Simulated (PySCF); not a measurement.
**Run report: C4H8Si, geometry relaxation**

System: C4H8Si, SMILES CC#C[SiH2]C.
Method: PBE0-D3(BJ)/def2-SVP geometry optimisation, gas phase (PySCF 2.14.0).

It belongs to a series of runs on one base structure; here: constitutional isomer.

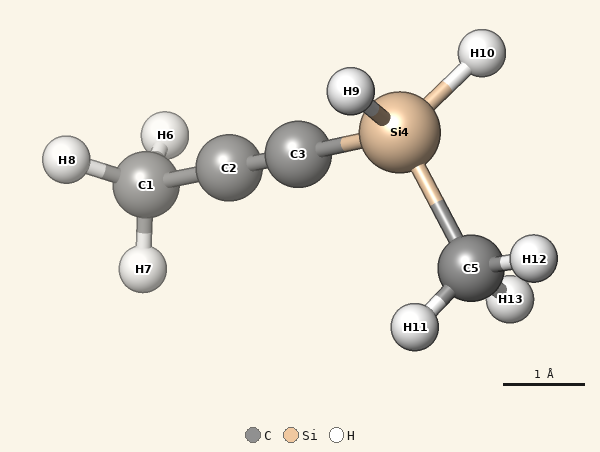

**Figure 1.** The input geometry (ball-and-stick view, seen at a tilt; atoms are numbered from 1 in the order of the input). Bond lengths as drawn: C–C 1.22 to 1.48 Å, C–H 1.07 to 1.11 Å, C–Si 1.80 to 1.93 Å and H–Si 1.47 to 1.49 Å.

### Results in brief

- outcome: converged
- total energy: −446.171712 hartree
- dipole moment: 1.43 D
- point group: Cs
- hardware: 1 CPU thread, shared host
- wall time: 50 s
- peak memory: 0.46 GiB

### The input
```
{"job": {"xc": "PBE0", "basis": "def2-SVP", "d3": "d3bj", "grid": 1, "shake": 0.01, "kind": "geom"}, "charge": 0, "multiplicity": 1}
C      2.964730    -0.508280     0.144350
C      1.565350    -0.052020     0.266390
C      0.407040     0.313900     0.369470
Si    -1.292610     0.871890     0.538010
C     -2.424880    -0.307170    -0.485550
H      3.335420    -0.759720     1.114000
H      3.012570    -1.344720    -0.526780
H      3.568930     0.329130    -0.273290
H     -1.438700     2.247110     0.045420
H     -1.712260     0.814650     1.969660
H     -2.151260    -0.294650    -1.515990
H     -3.462250    -0.012900    -0.403670
H     -2.366250    -1.314090    -0.130940
```

The first line tells a small driver script what to run in PySCF; the rest is the geometry in Å.

Launch command:
```bash
OMP_NUM_THREADS=1 python <driver script> task.json out
```

### What the program printed
```
step   0  E = -446.16605615  max force = 0.036238
step   1  E = -446.17073122  max force = 0.005152
step   2  E = -446.17138338  max force = 0.002731
step   3  E = -446.17156576  max force = 0.001681
step   4  E = -446.17164538  max force = 0.001170
step   5  E = -446.17169172  max force = 0.000801
step   6  E = -446.17170649  max force = 0.000455
step   7  E = -446.17171191  max force = 0.000195
optimisation converged
```

### Trajectory as extended XYZ (Å, eV, eV/Å), 8 frames, from step=0 to step=7
```
13
Properties=species:S:1:pos:R:3:forces:R:3 step=0 energy=-12140.79678
C     2.9647   -0.5083    0.1444   -1.3009   1.8634  -0.5726
C     1.5654   -0.0520    0.2664    0.6427  -0.3041  -0.0738
C     0.4070    0.3139    0.3695    0.7868  -0.0700   0.0314
Si   -1.2926    0.8719    0.5380   -1.2349  -1.0004  -0.3419
C    -2.4249   -0.3072   -0.4855    0.4488   1.2622   1.1391
H     3.3354   -0.7597    1.1140    0.5589  -0.3990   0.9631
H     3.0126   -1.3447   -0.5268    0.2020  -0.7985  -0.5043
H     3.5689    0.3291   -0.2733   -0.0847  -0.4146   0.1670
H    -1.4387    2.2471    0.0454   -0.0090   0.4828  -0.1335
H    -1.7123    0.8146    1.9697    0.0362   0.0662   0.0589
H    -2.1513   -0.2947   -1.5160    0.3701   0.0532  -1.2158
H    -3.4623   -0.0129   -0.4037   -0.6626   0.3265   0.0405
H    -2.3662   -1.3141   -0.1309    0.2465  -1.0677   0.4418
13
Properties=species:S:1:pos:R:3:forces:R:3 step=1 energy=-12140.92400
C     2.8128   -1.0078    0.2412    0.1500  -0.2346   0.1355
C     1.5798   -0.2443    0.2614    0.0603  -0.0337   0.0393
C     0.5343    0.3813    0.3134   -0.1114  -0.1732  -0.0704
Si   -1.1487    1.0864    0.4414   -0.2461   0.1845  -0.0254
C    -2.4101    0.0881   -0.5447    0.2108  -0.2649  -0.0679
H     3.1142   -1.3061    1.2661   -0.1353   0.0161  -0.2279
H     2.7182   -1.9223   -0.3739   -0.0771   0.1054   0.1441
H     3.6487   -0.4351   -0.1788    0.0589   0.1866  -0.0768
H    -1.1515    2.5011   -0.0448    0.0566  -0.0031  -0.0061
H    -1.5229    1.1119    1.8893   -0.0201  -0.0209   0.0028
H    -2.1520    0.0970   -1.6203   -0.0432   0.0074   0.1724
H    -3.4367    0.4739   -0.4318    0.1132   0.0694   0.0503
H    -2.4014   -0.9650   -0.2054   -0.0166   0.1611  -0.0699
13
Properties=species:S:1:pos:R:3:forces:R:3 step=2 energy=-12140.94174
C     2.8118   -1.0043    0.2362    0.1285  -0.0205  -0.0263
C     1.5642   -0.2677    0.2733   -0.0319   0.0737   0.0324
C     0.5141    0.3504    0.3274   -0.0234  -0.1404  -0.0116
Si   -1.1566    1.0862    0.4460   -0.0320   0.1314   0.0391
C    -2.3947    0.0834   -0.5427    0.0428  -0.1174  -0.0474
H     3.1197   -1.3072    1.2503   -0.0172  -0.0032  -0.0265
H     2.7166   -1.9153   -0.3760   -0.0095   0.0042   0.0165
H     3.6269   -0.3987   -0.1929   -0.0450   0.0085   0.0076
H    -1.1243    2.4965   -0.0517    0.0206  -0.0078  -0.0045
H    -1.5513    1.1224    1.8886   -0.0068  -0.0034  -0.0040
H    -2.1254    0.0818   -1.6106   -0.0146   0.0126   0.0213
H    -3.4105    0.4937   -0.4393   -0.0028   0.0278   0.0056
H    -2.4060   -0.9620   -0.1954   -0.0087   0.0346  -0.0022
13
Properties=species:S:1:pos:R:3:forces:R:3 step=3 energy=-12140.94671
C     2.8202   -0.9997    0.2325   -0.0181   0.0317  -0.0345
C     1.5551   -0.2909    0.2901    0.0201   0.0610   0.0059
C     0.4981    0.3150    0.3472   -0.0255  -0.0864   0.0257
Si   -1.1615    1.0818    0.4519    0.0401   0.0254   0.0106
C    -2.3967    0.0829   -0.5441   -0.0187   0.0213  -0.0012
H     3.1449   -1.3047    1.2383    0.0238   0.0000   0.0396
H     2.7345   -1.9090   -0.3815    0.0089  -0.0135  -0.0279
H     3.6097   -0.3667   -0.2034   -0.0127  -0.0196   0.0082
H    -1.0924    2.4859   -0.0582   -0.0008  -0.0035  -0.0042
H    -1.5747    1.1345    1.8887    0.0008   0.0014  -0.0048
H    -2.1162    0.0686   -1.6072    0.0065   0.0056  -0.0272
H    -3.4038    0.5177   -0.4552   -0.0212  -0.0033  -0.0110
H    -2.4329   -0.9562   -0.1861   -0.0032  -0.0199   0.0211
13
Properties=species:S:1:pos:R:3:forces:R:3 step=4 energy=-12140.94887
C     2.8295   -0.9941    0.2305   -0.0576   0.0122  -0.0050
C     1.5517   -0.3089    0.3042    0.0371   0.0521  -0.0166
C     0.4869    0.2826    0.3644   -0.0344  -0.0487   0.0340
Si   -1.1634    1.0731    0.4557    0.0453  -0.0221  -0.0124
C    -2.4055    0.0858   -0.5454   -0.0296   0.0602   0.0129
H     3.1705   -1.2983    1.2315    0.0246   0.0057   0.0283
H     2.7544   -1.9021   -0.3872    0.0117  -0.0053  -0.0257
H     3.5998   -0.3422   -0.2105    0.0070  -0.0177   0.0033
H    -1.0654    2.4715   -0.0644   -0.0067   0.0028  -0.0013
H    -1.5889    1.1409    1.8878    0.0038   0.0025   0.0009
H    -2.1155    0.0599   -1.6058    0.0104  -0.0055  -0.0212
H    -3.4057    0.5399   -0.4700   -0.0099  -0.0127  -0.0101
H    -2.4639   -0.9488   -0.1779   -0.0017  -0.0234   0.0128
13
Properties=species:S:1:pos:R:3:forces:R:3 step=5 energy=-12140.95013
C     2.8386   -0.9879    0.2296   -0.0408  -0.0112   0.0162
C     1.5515   -0.3219    0.3139    0.0333   0.0370  -0.0261
C     0.4781    0.2534    0.3777   -0.0266  -0.0249   0.0230
Si   -1.1639    1.0619    0.4577    0.0200  -0.0242  -0.0173
C    -2.4174    0.0902   -0.5461   -0.0158   0.0412   0.0118
H     3.1937   -1.2892    1.2274    0.0081   0.0064   0.0041
H     2.7745   -1.8945   -0.3921    0.0050   0.0026  -0.0087
H     3.5956   -0.3233   -0.2147    0.0114  -0.0049  -0.0012
H    -1.0429    2.4559   -0.0695   -0.0062   0.0043   0.0028
H    -1.5961    1.1426    1.8870    0.0040   0.0017   0.0031
H    -2.1200    0.0526   -1.6046    0.0064  -0.0106  -0.0039
H    -3.4112    0.5603   -0.4820    0.0021  -0.0075  -0.0033
H    -2.4959   -0.9411   -0.1713   -0.0009  -0.0099  -0.0005
13
Properties=species:S:1:pos:R:3:forces:R:3 step=6 energy=-12140.95054
C     2.8432   -0.9843    0.2295   -0.0087  -0.0127   0.0123
C     1.5534   -0.3244    0.3144    0.0159   0.0234  -0.0185
C     0.4751    0.2413    0.3804   -0.0128  -0.0157   0.0081
Si   -1.1638    1.0553    0.4577    0.0018  -0.0056  -0.0086
C    -2.4244    0.0926   -0.5457   -0.0019   0.0089   0.0050
H     3.2018   -1.2831    1.2271   -0.0027   0.0023  -0.0048
H     2.7841   -1.8906   -0.3936   -0.0006   0.0026   0.0022
H     3.5978   -0.3170   -0.2152    0.0055   0.0015  -0.0013
H    -1.0358    2.4485   -0.0705   -0.0036   0.0025   0.0037
H    -1.5955    1.1403    1.8870    0.0021  -0.0003   0.0021
H    -2.1248    0.0491   -1.6038    0.0020  -0.0068   0.0034
H    -3.4151    0.5693   -0.4852    0.0043   0.0001  -0.0001
H    -2.5115   -0.9377   -0.1691   -0.0012   0.0000  -0.0036
13
Properties=species:S:1:pos:R:3:forces:R:3 step=7 energy=-12140.95068
C     2.8455   -0.9820    0.2291    0.0086  -0.0050   0.0022
C     1.5556   -0.3226    0.3109    0.0031   0.0100  -0.0068
C     0.4745    0.2375    0.3785   -0.0029  -0.0080  -0.0021
Si   -1.1638    1.0519    0.4574   -0.0048   0.0065   0.0001
C    -2.4279    0.0930   -0.5448    0.0042  -0.0095  -0.0001
H     3.2026   -1.2793    1.2278   -0.0053  -0.0011  -0.0044
H     2.7882   -1.8886   -0.3937   -0.0026   0.0003   0.0053
H     3.6017   -0.3157   -0.2148   -0.0001   0.0026  -0.0001
H    -1.0357    2.4458   -0.0693   -0.0013   0.0005   0.0027
H    -1.5928    1.1368    1.8876    0.0006  -0.0019   0.0006
H    -2.1281    0.0469   -1.6028   -0.0003  -0.0018   0.0038
H    -3.4171    0.5726   -0.4847    0.0024   0.0036   0.0000
H    -2.5182   -0.9371   -0.1680   -0.0016   0.0039  -0.0012
```

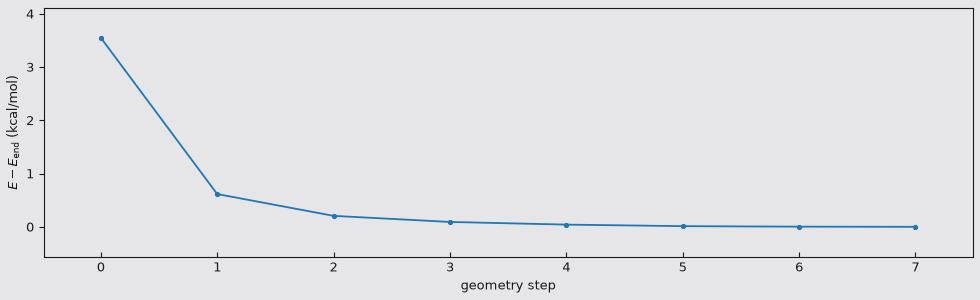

**Figure 2.** Progress of the relaxation, step by step (steps are counted from 0).

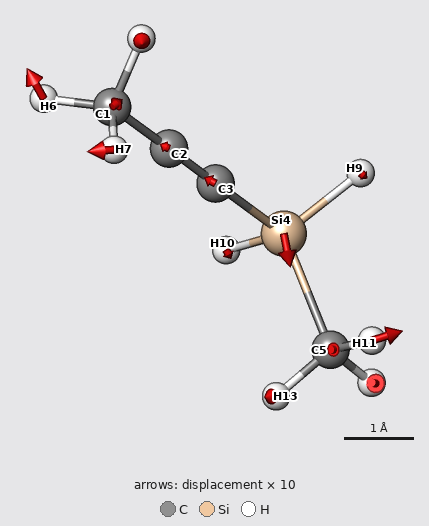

**Figure 3.** The starting structure with the displacements as red arrows, magnified 10 times (ball-and-stick view, seen at a tilt). The two geometries are laid on each other by the best rigid fit. H6 moves most after the best rigid fit: 0.054 Å. Largest moves by element: H 0.054 Å, Si 0.051 Å, C 0.023 Å. Distances before and after: Si4–C5 1.929 → 1.877 Å, C3–Si4 1.797 → 1.831 Å, C1–H6 1.068 → 1.101 Å, Si4–H9 1.468 → 1.496 Å. Among the angles that change: H6–C1–H7 111.6° → 107.9°, C2–C1–H8 108.2° → 111.0°, C3–Si4–C5 108.4° → 110.6°. Over 7 geometry steps the energy falls by 3.55 kcal/mol. The largest force component goes from 1.9 to 0.01 eV/Å. (Atoms are counted from 1 in the order of the input.)

Hardware used: one thread of Intel Xeon Platinum 8259CL. The machine was shared with other jobs.
